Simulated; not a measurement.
# 67SiO₂–13Li₂O–10Na₂O–10SrO (mol %) glass: how the network is joined

A 67SiO₂–13Li₂O–10Na₂O–10SrO (mol %) glass at 2.68 g/cm³. 113 atoms were melted at 4000 K with the pair potential of Pedone and co-workers (2006) and cooled to 300 K at 25 K/ps; the structure is a snapshot at 300 K.

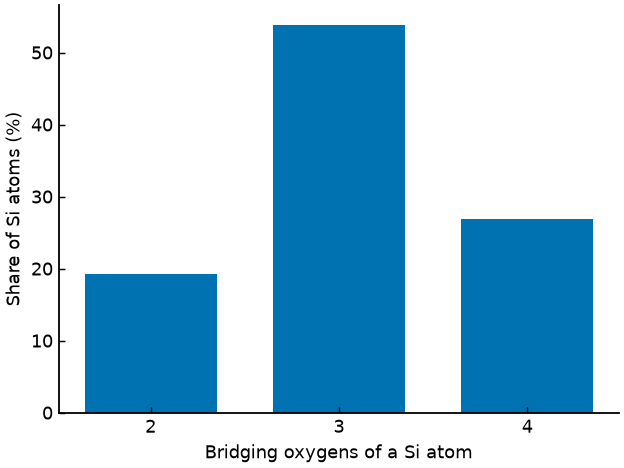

All 26 Si atoms have four oxygen neighbours. Bonds to Li, Na and Sr aren't counted here. An oxygen bridges where it is bound to two or more Si atoms: 40 of the 65 oxygens do, 24 hang on one such atom and 1 on none. On average a Si atom has 3.08 bridging oxygens. Neighbouring units (each a Si atom with its oxygens) share one corner each, never an edge.

Values given without a source come from calculations.

The run (SCF, PBE, Na8Sr4Li10Si26O65, 113 atoms, k-mesh 1×1×1, cutoff 420 eV) took 12 s on 8 threads of Arm Neoverse V2, shared host.
